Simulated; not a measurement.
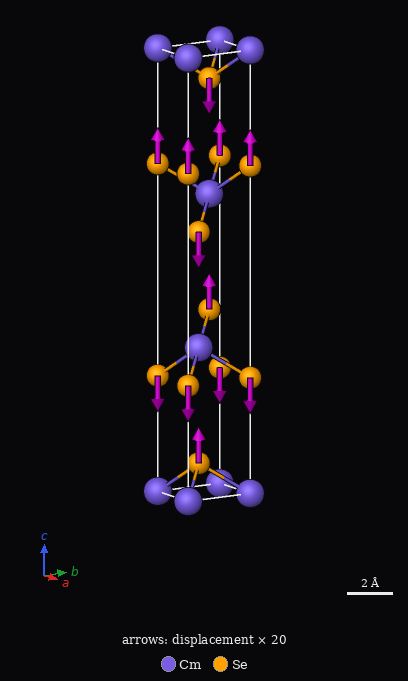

A relaxation of a crystal of CmSe2 (built on the CdCl2 type) (coarse preliminary run). The starting structure is drawn; purple arrows show the displacements (the part carried along by the change of the cell is left out), magnified 20 times.

A ball-and-stick model of the conventional cell (3 times the calculation's cell), seen slightly off an axis. Lengths and directions refer to the drawn axes.

Case: volume 34.961 Å^3/atom.

Method: DFT PBE+U, scalar-relativistic, plane waves, PAW. Set-up: plane-wave cutoff 420 eV; k-point mesh 6 × 6 × 6; occupations gaussian; smearing width 0.05 eV; U Cm 4.0 eV; collinear spin; cell relaxed at fixed volume; force threshold 0.04 eV/Å; at most 40 steps.

Q: What happened in the run?

A: Over 2 accepted moves (3 points after the start) the energy falls by 11.8 meV per atom. The largest force component goes from 0.37 to 0.015 eV/Å. Pressure: 1.84 GPa at the start and −0.26 GPa at the end. The SCF was repeated once at an unchanged geometry on a basis and grid sized afresh for the cell, which shifted the energy by less than 0.05 meV per atom at most. The largest moves relative to the cell, 0.083 Å, are those of Se atoms. Cm stays in place. The drawn cell changes at constant volume: a = b 4.249 → 4.289 Å (+0.9 %), c 20.122 → 19.750 Å (−1.9 %). Among the contacts that change: Cm–Se 2.854 → 2.903 Å. The space group stays R-3m (No. 166). The run may lie on a higher electronic state than the lowest, so the end point isn't shown to be the ground-state structure. The run took of the order of 70 core-seconds on a shared host.
